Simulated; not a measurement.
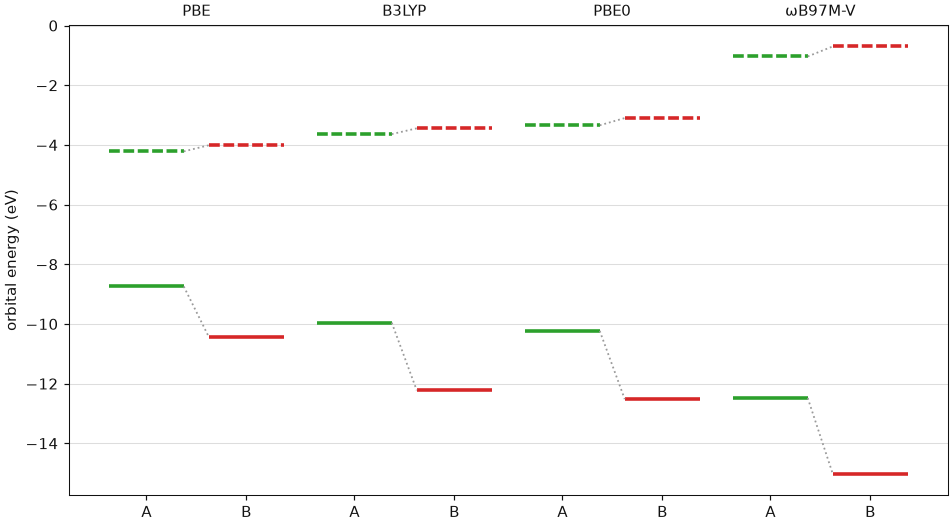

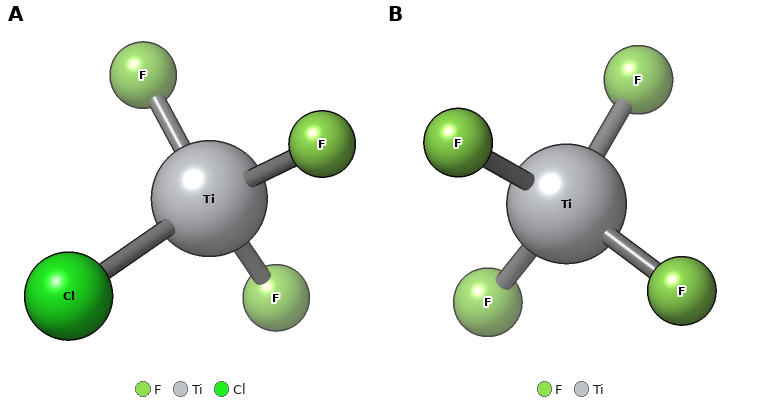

One change: A, TiClF₃ (SMILES [F][Ti]([F])([F])[Cl]), becomes B, TiF₄ (SMILES [F][Ti]([F])([F])[F]). Cl on Ti is replaced by F. HOMO (solid) and LUMO (dashed) computed in def2-TZVPP at PBE0-D4/def2-TZVP geometries, both minima by their frequencies, gas phase.

**What does the change do to HOMO and LUMO?**

PBE: the HOMO falls by 1.69 eV, the LUMO rises by 0.21 eV, and the separation goes from 4.53 to 6.42 eV. B3LYP: the HOMO falls by 2.26 eV, the LUMO rises by 0.19 eV, and the separation goes from 6.32 to 8.78 eV. PBE0: the HOMO falls by 2.29 eV, the LUMO rises by 0.24 eV, and the separation goes from 6.89 to 9.42 eV. ωB97M-V: the HOMO falls by 2.54 eV, the LUMO rises by 0.33 eV, and the separation goes from 11.45 to 14.32 eV.

**Do the functionals agree on the effect?**

They agree on the direction for both levels; the HOMO shift lies between −2.54 and −1.69 eV and the LUMO shift between 0.19 and 0.33 eV, while the separations themselves differ by up to 7.9 eV between functionals.
